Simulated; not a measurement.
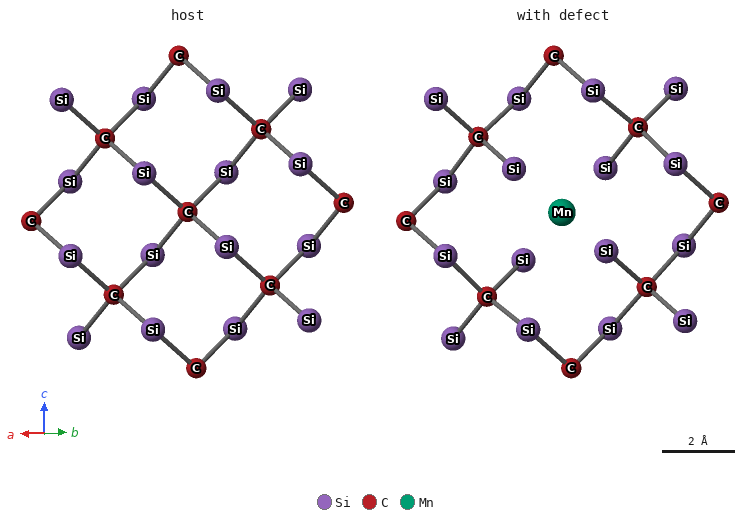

Left: perfect SiC. Right: the same region with one point defect, after relaxing the atoms in a supercell of 64 sites. Style: ball-and-stick. Shown: the atoms within 5.4 Å of one point, in a slice 3.4 Å thick across the line of sight, along [110].

All numbers below come from an electronic-structure code, DFT, PBEsol, PAW, plane waves. Settings: plane-wave cutoff 420 eV; k-point mesh 1 × 1 × 1; mesh shifted by (0.25, 0.25, 0.25); no spin polarisation. Fermi-Dirac smearing of 0.01 eV. A uniform background neutralises the charged cell. The axes drawn are those of the host's conventional cell.

Q: What kind of defect was made?

A: A carbon atom is replaced by manganese.

The charge state of the cell is −1.

Q: How does the lattice respond?

A: In the host the C atom has 4 Si at 1.89 Å; the Mn atom ends with 4 Si at 2.10 to 2.12 Å. Of the host's atoms, a silicon atom moves furthest from its site, by 0.23 Å.

Limits of the set-up: an element that often carries a moment was run without spin polarisation; the cell is charged, on a uniform background, and energies carry no finite-size correction.

The PBEsol relaxation behind this (64 atoms in its input) took 23 s on 7 threads of Arm Neoverse V2. The command was `dft run in.yaml --threads 7 --pin off --max-ram 13300MiB --runs-dir r --events-out ev --progress --plain`. The machine was shared with other jobs. The program was a development build.
